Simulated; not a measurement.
# Scatterers in a linear As chain, part 4 of 4

Aim: how strongly do single defects scatter electrons in this chain?

DFT LDA, plane waves, PAW; relaxation of a chain's period (the session's first sound run).

So far, transmission at the energy nearest the Fermi level, one spin: step 5 (the open system, 16 atoms, defect CO set into the chain) 0.396; step 7 (transmission between the leads, 14 atoms, defect one atom moved sideways, not …) 3.00.

## Step 9: A varied input: kpoints.mp_grid.shift = [0.0, 0.0, 0.5]

This step: DFT LDA, plane waves, PAW; transmission of a junction in a chain; changed: kpoints.mp_grid.shift = [0.0, 0.0, 0.5].

System of this step: linear As chain, CO set into the chain. The cell holds 16 atoms: 14 As, 1 C and 1 O. Its edges and angles: a = 7.500 Å, b = 7.500 Å, c = 34.668 Å, α = 90.0°, β = 90.0°, γ = 90.0°. Regions: held atoms, 8 atoms (8 As); free atoms, 8 atoms (6 As, 1 C and 1 O). Vacuum lies along a and b. The structure's axis is c.

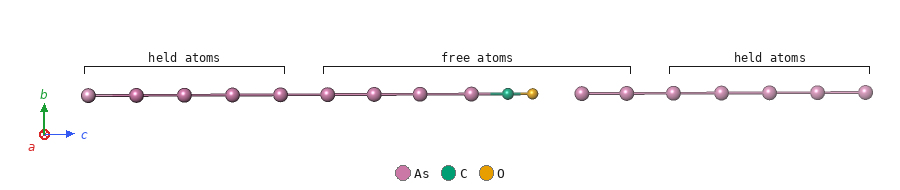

The cell of this step (arsenic pink, carbon teal, oxygen orange). Some periodic images of atoms are drawn too.

The atoms of the transmission run (CO set into the chain) are kept and the input is varied, to see whether the result depends on it. The ELF is not written this time.

input.yaml reads:

```yaml
crystal:
  lattice:
    - [7.5, 0.0, 0.0]
    - [0.0, 7.5, 0.0]
    - [0.0, 0.0, 34.6680378487]
  atoms:
    - { symbol: As, position: [0.5, 0.5, 0.0] }
    - { symbol: As, position: [0.5, 0.5, 0.06587261] }
    - { symbol: As, position: [0.5, 0.5, 0.13174522] }
    - { symbol: As, position: [0.5, 0.5, 0.19761783] }
    - { symbol: As, position: [0.5, 0.5, 0.2623165837] }
    - { symbol: As, position: [0.5, 0.5, 0.3261685804] }
    - { symbol: As, position: [0.5, 0.5, 0.3890153796] }
    - { symbol: As, position: [0.5, 0.5, 0.4594651267] }
    - { symbol: As, position: [0.5, 0.5, 0.6109489659] }
    - { symbol: As, position: [0.5, 0.5, 0.67250589] }
    - { symbol: As, position: [0.5, 0.5, 0.736509561] }
    - { symbol: As, position: [0.5, 0.5, 0.80238217] }
    - { symbol: As, position: [0.5, 0.5, 0.86825478] }
    - { symbol: As, position: [0.5, 0.5, 0.93412739] }
    - { symbol: C, position: [0.5, 0.5, 0.5095499321] }
    - { symbol: O, position: [0.5, 0.5, 0.5434038929] }
kpoints:
  mp_grid: { grid: [1, 1, 4], shift: [0.0, 0.0, 0.5] }
scf:
  occupations: { method: fermi_dirac, width: 0.05 }
hamiltonian:
  xc: lda
output:
  transmission:
    e_range: [-2, 2]
    de: 0.035
    kmesh: [1, 1]
    reduced_basis: true
    leads: [[13, 0]]
  dos: { projected: true, e_range: [-4, 3] }
  write_potential: true
  write_density: true
  volumetric_format: npy
```

Command:

```sh
> dft run input.yaml --threads 4 --pin off --max-ram 8192MiB --backend cpu --events-out ev --progress --plain --runs-dir out
```

Numbers of over 12 decimals in the logs are rounded to 6 here.

Output:

```text
[...]
Crystal: 16 atoms, lattice volume = 1950.077 Å³
Basis set: ecut = 420 eV, 38243 PW (Γ)
Bands: 132, of which v1, the nominal top of the filled ones, is band 110 counted from 1 (109 counted from 0)
Symmetry: 8 space group operations
[...]
k-points: 2 of 4 (time reversal used)
[...]
SCF iter   1: F=—  HF=-67606.412779 eV  |F-HF|=—  |Δ(HF+E_count)|=         —  Δρ=5.53e-3  dr2=4.87e0  ethr=1.77e-3  ⟨swp⟩=6.0  Hψ=877  notcnv=0  defer=12
[...]
SCF iter  13: F=-67606.115518 eV  HF=-67606.115518 eV  |F-HF|=2.27e-8  |Δ(HF+E_count)|=   1.11e-9  Δρ=4.92e-7  dr2=2.91e-8  ethr=4.55e-11  ⟨swp⟩=11.5  Hψ=713  notcnv=0
SCF 1 converged in 13 iterations: F = -67606.115518 eV  dr2 = 2.91e-8
[...]
transmission: 43 of 258 steps passed
transmission: 86 of 258 steps passed
[...]
transmission: 258 of 258 steps passed
[...]
SCF converged after 13 iterations
Free energy (F): -67606.115518 eV
[...]
Internal energy: -67605.996757 eV  (E = F + TS)
E sigma→0 (E₀):  -67606.056138 eV
Entropy (-TS):   -0.118761 eV (-7.423 meV/atom)
Fermi energy:    -2.875569 eV
[...]
--- Band table (eV) ---
  k-point 0: bands = [... 106 lower, -3.7167, -3.4105, -3.4105, -2.8249, -2.8249, -2.5251, -2.3700, -2.3700, ... 18 higher]
  k-point 1: bands = [... 106 lower, -3.8054, -3.3060, -3.3060, -2.9253, -2.9253, -2.6211, -2.2804, -2.2804, ... 18 higher]
--- Transmission ---
  basis      : 497 plane waves across, 43 finite elements along
  points     : 1, standing for a mesh of 1 x 1
[...]
filled         : 60.4 meV over the level at which it is neutral
    channels       : 3.000000e0 a spin
[...]
junction   : crystal 0 to crystal 0, -0.44 to 31.94 Å
    transmission   : 3.951099e-1 a spin
[...]
conductance    : 5.4213e13 S/m² at 300 K (5.4188e13 on every other energy)
[...]
resistance     : 1.6026e-2 Ω µm² beyond half of each lead's own
```

The job ended after 44 s (4 threads of Intel Xeon Platinum 8259CL at 2.50GHz (Skylake/Cascade Lake), shared host; peak memory 2.7 GiB; 2.7 min of CPU time).

Numbers from this step:

* energy at zero smearing: -67606.0561 eV
* transmission at the energy nearest the Fermi level, one spin: 0.3951
* step of the lead's Hamiltonian: 37.6 meV
* conductance of the junction: 0.3936 G₀

Table of transmission, one spin by energy, zero at the Fermi level:

```
energy (eV)  transmission, one spin
     -2.000                  0.0662
     -1.790                  0.0806
     -1.615                  0.0985
     -1.405                   0.144
     -1.195                   0.268
     -0.985                   0.502
     -0.810                   0.619
     -0.775                   0.622
     -0.600                   0.579
     -0.390                   0.505
     -0.215                   0.453
     -0.005                   0.395
      0.205                   0.333
      0.415                   0.273
      0.590                   0.233
      0.800                   0.200
      1.010                   0.184
      1.185                   0.181
      1.395                   0.189
      1.605                   0.208
      1.815                   0.237
```

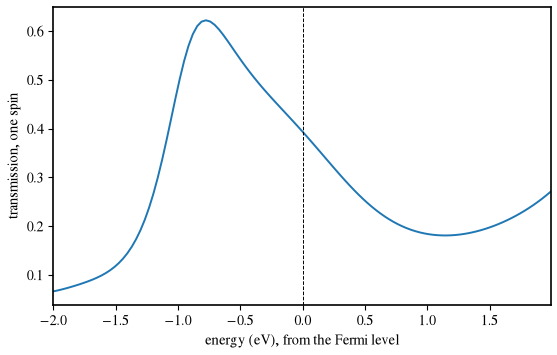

Transmission, one spin, plotted against energy.

The open channels of the lead, one spin stays at 3 for energy from -2 to 1.99 eV.

It took 44 s against 46 s for the run it varies, and the conductance is 0.394 G₀ against 0.394 G₀.

Side by side:

```
                                                    quantity  this run  the run it varies  difference
transmission at the energy nearest the Fermi level, one spin   0.39511            0.39555     -4.4e-4
                            conductance of the junction (G₀)   0.39358            0.39401     -4.4e-4
```

## Step 10: Outcome

| Property | Result |
| --- | --- |
| conductance of the perfect wire | 3.00 G₀ |
| conductance, CO set into the chain | 0.394 G₀ |
| thermopower, CO set into the chain | 5.32 μV/K |
| conductance, one atom moved sideways, not relaxed | 3.00 G₀ |
| thermopower, one atom moved sideways, not relaxed | 0.00604 μV/K |

In words: The lowest conductance comes with CO set into the chain (0.394 G₀) and the highest with one atom moved sideways, not relaxed (3.00 G₀). With CO set into the chain, 13 % of the conductance of that run's own lead (3.00 G₀) is left, so it blocks most of the current. With one atom moved sideways, not relaxed, 100 % of the conductance of that run's own lead (3.00 G₀) is left, so it scatters little at the Fermi level. Transport is coherent and elastic here: the atoms are frozen, so scattering by vibrations plays no part. The free region is short: held atoms still bear up to 0.7 eV/Å after a relaxation, and in that cell it isn't centred on the defect. In 2 runs the program finds the step of the lead's Hamiltonian too large, so longer leads may change the transmission. The lead's cell of one atom keeps the chain straight and evenly spaced; a zigzag or dimerised form may lie lower.

[Logs are printed without paths, hosts, clocks, repeated set-up lines and the standing remarks that a program may print on its own settings, such as how far it seeks lower states.]

[Hosts, paths, dates, database ids (printed as entryN), source tags and the programs' standing remarks are cut or masked in the printed files.]
